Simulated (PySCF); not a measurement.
NMR shielding calculation, with input and output: C₅H₉NOSi

C₅H₉NOSi, SMILES Cn1cccc1O[SiH3], computed with GIAO PBE0/def2-SVPD NMR shielding, non-relativistic, gas phase (PySCF 2.14.0).

The run did not end well. The geometry comes from this level: GFN2-xTB.

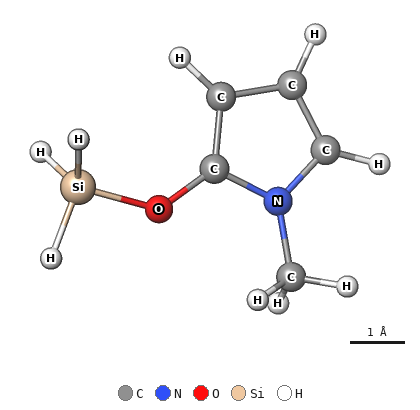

**Figure 1.** The structure as given in the input (ball-and-stick view, seen at a tilt). Bond lengths as drawn: C–C 1.37 to 1.41 Å, C–H 1.07 to 1.09 Å, C–N 1.36 to 1.44 Å, C–O 1.34 Å, H–Si 1.46 Å and O–Si 1.63 Å.

Input:
```
{"job": {"kind": "nmr", "xc": "PBE0", "basis": "def2-SVPD", "pop": true, "scf": {"diis": false, "guess": "1e", "max_cycle": 64}}, "charge": 0, "multiplicity": 1}
C     -1.462896    -1.522213    -0.664128
N     -1.070343    -0.185457    -0.317436
C     -1.876352     0.916145    -0.285552
C     -1.137374     1.987413     0.128090
C      0.175151     1.526995     0.365269
C      0.176348     0.187057     0.084628
O      1.147041    -0.741332     0.137303
Si     2.719019    -0.618434     0.534635
H     -0.611103    -2.045127    -1.098799
H     -1.796006    -2.074740     0.219673
H     -2.276222    -1.489613    -1.388227
H     -2.908566     0.847732    -0.565465
H     -1.486666     2.993133     0.250857
H      1.017795     2.098353     0.698776
H      2.877780    -0.133047     1.905966
H      3.084694    -2.016766     0.365500
H      3.420701     0.281932    -0.380999
```

The first line tells a small driver script what to run in PySCF; the rest is the geometry in Å.

Run as:
```bash
OMP_NUM_THREADS=1 python <driver script> task.json out
```

The program's output:
```
final grid: 138520 points
cycle   1  E = -468.0020956954  dE =  3.995e+01  |g| = 1.053e+01  |ddm| = 3.801e+02
cycle   2  E = -483.2384256749  dE = -1.524e+01  |g| = 1.686e+01  |ddm| = 4.048e+02
cycle   3  E = -463.0694656324  dE =  2.017e+01  |g| = 1.199e+01  |ddm| = 3.778e+02
cycle   4  E = -475.6213687299  dE = -1.255e+01  |g| = 1.740e+01  |ddm| = 4.356e+02
cycle   5  E = -456.9181036840  dE =  1.870e+01  |g| = 1.309e+01  |ddm| = 4.177e+02
cycle   6  E = -416.2129517904  dE =  4.071e+01  |g| = 1.841e+01  |ddm| = 4.430e+02
cycle   7  E = -392.6836369247  dE =  2.353e+01  |g| = 1.762e+01  |ddm| = 6.117e+02
cycle   8  E = -432.3388038320  dE = -3.966e+01  |g| = 1.626e+01  |ddm| = 5.891e+02
cycle   9  E = -243.4232633545  dE =  1.889e+02  |g| = 2.021e+01  |ddm| = 5.164e+02
cycle  10  E = -328.9307429290  dE = -8.551e+01  |g| = 1.629e+01  |ddm| = 5.250e+02
[... 44 cycles left out ...]
cycle  55  E = -245.4415828927  dE =  1.895e+01  |g| = 2.205e+01  |ddm| = 6.446e+02
cycle  56  E = -264.3890225956  dE = -1.895e+01  |g| = 1.925e+01  |ddm| = 6.446e+02
cycle  57  E = -245.4415828927  dE =  1.895e+01  |g| = 2.205e+01  |ddm| = 6.446e+02
cycle  58  E = -264.3890225956  dE = -1.895e+01  |g| = 1.925e+01  |ddm| = 6.446e+02
cycle  59  E = -245.4415828927  dE =  1.895e+01  |g| = 2.205e+01  |ddm| = 6.446e+02
cycle  60  E = -264.3890225956  dE = -1.895e+01  |g| = 1.925e+01  |ddm| = 6.446e+02
cycle  61  E = -245.4415828927  dE =  1.895e+01  |g| = 2.205e+01  |ddm| = 6.446e+02
cycle  62  E = -264.3890225956  dE = -1.895e+01  |g| = 1.925e+01  |ddm| = 6.446e+02
cycle  63  E = -245.4415828927  dE =  1.895e+01  |g| = 2.205e+01  |ddm| = 6.446e+02
cycle  64  E = -264.3890225956  dE = -1.895e+01  |g| = 1.925e+01  |ddm| = 6.446e+02
SCF not converged, last energy = -264.3890225956
```

Outcome:

```json
{"quantity": "outcome", "value": "not converged"}
{"quantity": "total energy", "value": "−264.389023 hartree"}
{"quantity": "HOMO", "value": "−96.34 eV"}
{"quantity": "LUMO", "value": "−93.35 eV"}
{"quantity": "dipole moment", "value": "563.40 D"}
{"quantity": "hardware", "value": "1 CPU thread, shared host"}
{"quantity": "wall time", "value": "2.9 min"}
{"quantity": "peak memory", "value": "0.82 GiB"}
```

Some settings of this run were drawn to be unusual or wrong. The run did not converge. At least one of its steps failed, so the values that rest on that step are not results.

Hardware: one thread of Arm Neoverse N1. The machine was shared with other jobs.
